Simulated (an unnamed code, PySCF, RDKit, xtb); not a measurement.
# Solving CH2MgS, step by step

Given the formula CH2MgS and nothing else, which arrangement of the atoms is the most stable in the gas at 1000 K, and what are its properties?

The funnel: GFN2-xTB relaxations, single points with a density functional, relaxations at BLYP-D3(BJ)/def2-SVP, harmonic vibrations, and a last energy at a higher level. All values are calculated.

7 further runs of the same task are left out: 7 set aside as unsound or not needed.

**1. Candidates**

A program enumerates the bonding patterns with one Lewis structure each (two rings at most, one unusual centre or charged pair), with their diastereomers. O–O, O–halogen and N–halogen bonds and N–N–N chains are not drawn. That gives 8 candidates.

| label | SMILES | spin |
| --- | --- | --- |
| c501 | C#[S][MgH] | singlet |
| c585 | [CH][Mg][SH] | singlet |
| c724 | [MgH][CH]=S | singlet |
| c848 | [CH]1=[S+][MgH-]1 | singlet |
| c858 | [MgH][C]#[SH] | singlet |
| c865 | [CH2]1[Mg][S]1 | singlet |
| c907 | [CH]1=[SH][Mg]1 | singlet |
| c998 | [CH][Mg][SH] | triplet |

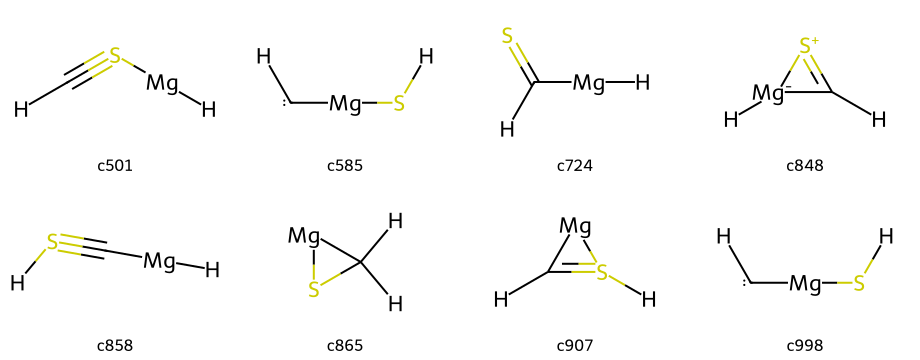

Structural formulas of the candidates.

Candidates are built by distance geometry, with a force field where one applies, in up to four conformers (letters a to d). 16 starts with atoms placed at random are added, to find patterns that the rules miss.

**2. Search with GFN2-xTB**

All 25 starts are relaxed the same way. One of them, c585a (enumerated, embedded by distance geometry and UFF), in full:

start.xyz

```xyz
5
c585a
C     -0.920898    -0.462219     1.469941
Mg     1.043908     0.275261     0.933661
S      3.250176     1.126544     0.242497
H     -0.999710    -0.481561     2.554750
H      3.641241     1.213623     1.604310
```

Command:

```bash
$ xtb start.xyz --gfn 2 --opt
```

Log (excerpt; [...] marks lines left out):

```text
* xtb version 6.7.1
[...]
          :  # basis functions                  26          :
[...]
          :  # electrons                        14          :
[...]
          :  Hamiltonian                  GFN2-xTB          :
[...]
          :  net charge                          0          :
          :  unpaired electrons                  0          :
[...]
   *** convergence criteria satisfied after 26 iterations ***
[...]
   *** GEOMETRY OPTIMIZATION CONVERGED AFTER 23 ITERATIONS ***
[...]
   *** convergence criteria satisfied after 3 iterations ***
[...]
         ::                     SUMMARY                     ::
         :::::::::::::::::::::::::::::::::::::::::::::::::::::
         :: total energy              -6.757433269544 Eh    ::
         :: gradient norm              0.000119358313 Eh/a0 ::
         :: HOMO-LUMO gap              0.105517821507 eV    ::
         ::.................................................::
         :: SCC energy                -6.788314752839 Eh    ::
         :: -> isotropic ES            0.033497907548 Eh    ::
         :: -> anisotropic ES          0.001032962521 Eh    ::
         :: -> anisotropic XC          0.005899996705 Eh    ::
         :: -> dispersion             -0.001976684425 Eh    ::
         :: repulsion energy           0.030881483295 Eh    ::
         :: add. restraining           0.000000000000 Eh    ::
         :: total charge               0.000000000000 e     ::
         :::::::::::::::::::::::::::::::::::::::::::::::::::::
[...]
         7        1.7700           -0.3511902              -9.5564 (HOMO)
         8        0.2300           -0.3473125              -9.4509 (LUMO)
[...]
          | TOTAL ENERGY               -6.757433269544 Eh   |
          | GRADIENT NORM               0.000119358313 Eh/α |
          | HOMO-LUMO GAP               0.105517821507 eV   |
           -------------------------------------------------
[...]
```

**3. The minima found**

25 of the 25 relaxations converged; 11 ended on a minimum already found. 14 distinct structures remain:

| label | start | SMILES after | spin | energy (kcal/mol) | note |
| --- | --- | --- | --- | --- | --- |
| c865a | drawn | [Mg][CH2][S] ‡ | singlet | 0.0 | bonds changed |
| c724a | drawn and random | [CH]1[MgH][S]1 ‡ | singlet | 7.2 | bonds changed |
| c129 | random | [CH2]1[Mg][S]1 | singlet | 12.8 |  |
| c546 | random | [MgH2][C][S] ‡ | singlet | 19.5 |  |
| c501a | drawn | C#[S][MgH] | singlet | 22.9 |  |
| c809 | random | [Mg][CH][SH] ‡ | singlet | 25.6 |  |
| c303 | random and drawn | [Mg][CH][SH] ‡ | singlet | 30.1 |  |
| c697 | random | [MgH][H][C][S] ‡ | singlet | 31.0 |  |
| c285 | random | [H][H][Mg][C][S] ‡ | singlet | 39.6 | loosely bound |
| c858a | drawn | [C]1[MgH][S]1.[H] ‡ | singlet | 47.2 | loosely bound |
| c585a | drawn | [CH][Mg][SH] | singlet | 77.9 |  |
| c998b | drawn | [CH][Mg][SH] | triplet | 83.6 |  |
| c998a | drawn | [CH][Mg][SH] | triplet | 84.4 |  |
| c544 | random | [Mg][C][SH2] ‡ | singlet | 98.4 |  |

‡ marks the bonded skeleton alone, with all bonds drawn single: no Lewis structure was assigned that passes a check against the bond lengths.

GFN2-xTB has no spin polarisation, so it can't rank spin states and is rough for open shells.

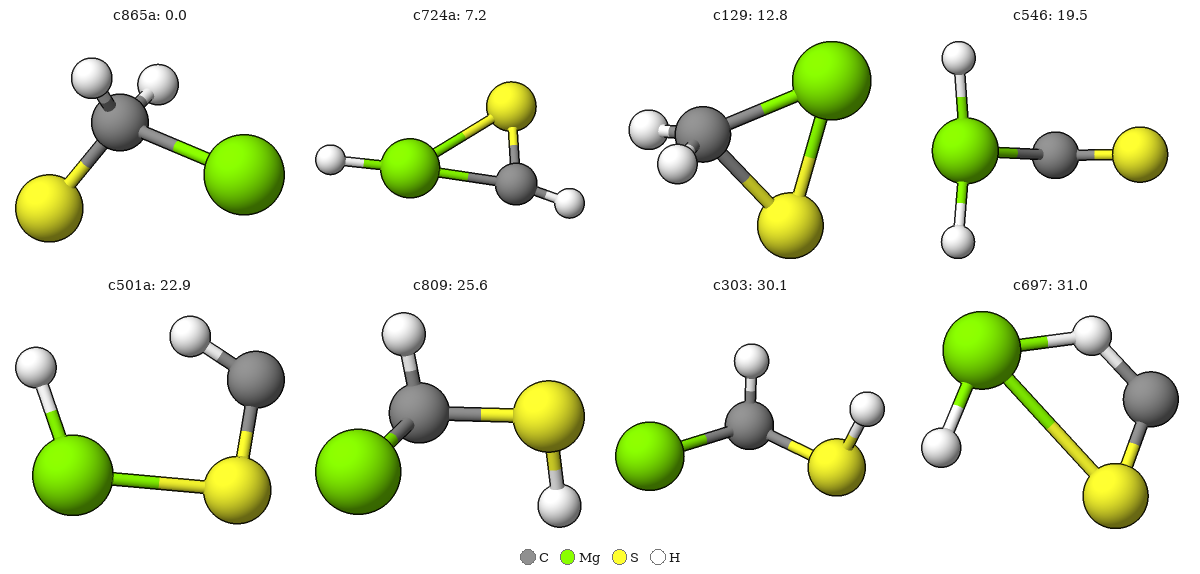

The 8 lowest minima that did not fall apart, with their GFN2-xTB energies in kcal/mol.

**4. Second filter: single points**

A choice of the minima (the low ones first, few conformers of a pattern, up to a cap) and the lowest that fell apart get a single point at r2SCAN-D4/def2-SVP on the tight-binding geometry, and one at HF/STO-3G for comparison. The lowest singlets are also tried as triplets at the same geometry (label ending in t). The first, c865a:

input.yaml

```yaml
crystal:
  periodic: [false, false, false]
  atoms:
    - symbol: C
      position_ang: [1.084907, 0.144844, 1.508742]
    - symbol: Mg
      position_ang: [1.696647, 2.067439, 0.543373]
    - symbol: S
      position_ang: [1.902535, -1.197596, 0.896076]
    - symbol: H
      position_ang: [1.331582, 0.422481, 2.540123]
    - symbol: H
      position_ang: [0.016757, 0.204735, 1.266887]
basis:
  gaussian: {orbitals: def2-SVP}
hamiltonian: {xc: {name: r2SCAN}, dispersion: d4}
scf: {lower_state_search: "off"}
```

Command:

```bash
$ dft run input.yaml --threads 1 --pin off --max-ram 2610MiB --events-out events.jsonl --progress --plain --runs-dir runs
```

Log (excerpt; [...] marks lines left out):

```text
Warning: RAYON_NUM_THREADS=1 ignored (pool sized by the plan → 1); use --threads N
Functional definition: r2SCAN
  name "r2SCAN"
[...]
658 factors; their error is unknown
[...]
mean field -17339.48312310 eV, -637.2142516502 hartree, gradient 1.6e-6 eV, S^2 0.000000; 0 other end points of the search recorded, 0 dependent functions left out
reference -17339.48313600 eV, -637.2142521242 hartree; 18, 18 occupied and 42, 42 virtual orbitals, 658 factors
Total energy: -17339.50846110 eV, -637.2151828046 hartree
Checks for a lower state left out: stability, starts, cluster_reference, orbital_swaps, neighbouring_geometries, increment
```

Wall time 1.9 s (1 thread of Arm Neoverse V1, shared host).

Relative energies in kcal/mol, each column from its lowest structure that stays in one piece:

| label | SMILES | spin | GFN2-xTB | HF/STO-3G | r2SCAN-D4/def2-SVP |
| --- | --- | --- | --- | --- | --- |
| c724a | [CH]1[MgH][S]1 ‡ | singlet | 7.2 | 0.0 | 0.0 |
| c129 | [CH2]1[Mg][S]1 | singlet | 12.8 | 23.9 | 2.0 |
| c865a | [Mg][CH2][S] ‡ | singlet | 0.0 | 44.1 | 2.1 |
| c865at | [Mg][CH2][S] ‡ | triplet | – | – | 8.4 |
| c129t | [CH2]1[Mg][S]1 | triplet | – | – | 16.0 |
| c724at | [CH]1[MgH][S]1 ‡ | triplet | – | – | 29.7 |
| c501a | C#[S][MgH] | singlet | 22.9 | 49.4 | 36.2 |
| c546 | [MgH2][C][S] ‡ | singlet | 19.5 | 44.3 | 45.2 |
| c285 | [H][H][Mg][C][S] ‡ | singlet | 39.6 | 110.1 | 49.6 |

‡ marks the bonded skeleton alone, with all bonds drawn single: no Lewis structure was assigned that passes a check against the bond lengths.

**5. Patterns that tight binding lost**

Some ordinary bonding patterns rearranged or fell apart under GFN2-xTB. Their starts are relaxed at r2SCAN-D4/def2-SVP instead (label ending in r). The first, c858ar:

input.yaml

```yaml
crystal:
  periodic: [false, false, false]
  atoms:
    - {symbol: C, position_ang: [1.327335, 0.359611, 0.799682]}
    - {symbol: Mg, position_ang: [0.499270, -0.290146, 2.604644]}
    - {symbol: S, position_ang: [1.815099, 0.763420, -0.385540]}
    - {symbol: H, position_ang: [-0.141208, -0.778306, 4.190721]}
    - {symbol: H, position_ang: [2.633062, 1.610973, -0.417874]}
basis:
  gaussian: {orbitals: def2-SVP}
hamiltonian: {xc: r2scan, dispersion: d4}
scf: {lower_state_search: "off"}
relax: {f_tol: 0.01}
```

Command:

```bash
$ dft run input.yaml --threads 1 --pin off --max-ram 2610MiB --events-out events.jsonl --progress --plain --runs-dir runs
```

Log (excerpt; [...] marks lines left out):

```text
Warning: RAYON_NUM_THREADS=1 ignored (pool sized by the plan → 1); use --threads N
[...]
[... 2 set-up lines as earlier in the session ...]
[...]
658 factors; their error is unknown
[...]
mean field -17334.40661320 eV, -637.0276933525 hartree, gradient 2.7e-6 eV, S^2 0.000000; 0 other end points of the search recorded, 0 dependent functions left out
[...]
reference -17334.40662697 eV, -637.0276938584 hartree; 18, 18 occupied and 42, 42 virtual orbitals, 658 factors
[...]
Atom 1 at     0.498089    -0.280102     2.690366 Å, force    -0.002786    -0.002515    -0.003665 eV/Å
Atom 2 at     1.769764     0.689771    -0.525742 Å, force     0.000156     0.002311     0.001112 eV/Å
Atom 3 at    -0.154194    -0.802061     4.164833 Å, force     0.000371     0.001094     0.001128 eV/Å
Atom 4 at     2.761026     1.736999    -0.462163 Å, force    -0.007080    -0.006830     0.002736 eV/Å
Dipole moment:     0.099158     0.093488    -0.098760 e Å
Checks for a lower state left out: stability, starts, cluster_reference, orbital_swaps, neighbouring_geometries, increment
```

It took 12 s on 1 thread of Arm Neoverse V1, shared host.

Energies at r2SCAN-D4/def2-SVP after that relaxation, from the lowest structure of the screen (which was not relaxed at this level):

| label | SMILES | spin | energy (kcal/mol) |
| --- | --- | --- | --- |
| c858ar | [MgH][C]#[SH] | singlet | 44.9 |

(Continued in part 2 of 3.)
